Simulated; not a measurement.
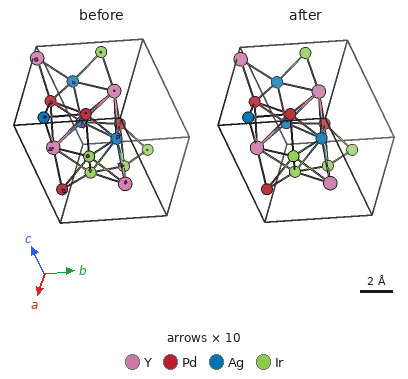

The structure of crystalline YAgIrPd (a generated structure, set up in P1) (coarse preliminary run) before (left) and after (right) a relaxation, at one scale. The purple arrows give the displacements (the part carried along by the change of the cell is left out), magnified 10 times.

A ball-and-stick model of the cell of the calculation, seen from a free direction.

Case: elements placed on the fcc lattice with unlike neighbours, relaxed further on a centred mesh.

Method: DFT PBEsol, scalar-relativistic, plane waves, PAW. Settings: plane-wave cutoff 420 eV; k-point mesh 4 × 4 × 4; occupations gaussian; smearing width 0.1 eV; no spin polarisation; cell and atoms relaxed; force threshold 0.04 eV/Å; at most 25 steps.

Question: What changed between the two?

Answer: Over 3 accepted moves (5 points after the start) the energy falls by 29.7 meV per cell of the calculation. Largest force component: 0.099 eV/Å at the start, 0.013 eV/Å at the end. Pressure: 0.00 GPa at the start and 0.00 GPa at the end. The line search rejected the trial step at point 3 of the run. The SCF was repeated once at an unchanged geometry on a basis and grid sized afresh for the cell, which shifted the energy by 0.1 meV per cell of the calculation at most. The atom that moves furthest relative to the cell is an Ir atom (0.053 Å roughly along [−2 −3 0]). Largest moves by element: Ir 0.053 Å, Ag 0.049 Å, Y 0.042 Å, Pd 0.039 Å. The drawn cell changes as follows: a 7.428 → 7.383 Å (−0.6 %), b 7.013 → 7.052 Å (+0.6 %), c 7.430 → 7.385 Å (−0.6 %), α 114.3° → 114.6°, β 104.0° → 103.7°, γ 113.1° → 112.5°; the volume changes by +0.1 %. Among the contacts that change: Pd–Y 3.167 → 3.240 Å, Ag–Y 3.072 → 3.145 Å, Pd–Y 3.206 → 3.259 Å, Ag–Y 3.108 → 3.057 Å. The space group stays P1 (No. 1). The run took 2.2 min on 4 threads of Intel(R) Xeon(R) 6975P-C (Granite Rapids) (shared host), peak memory 1.9 GiB.
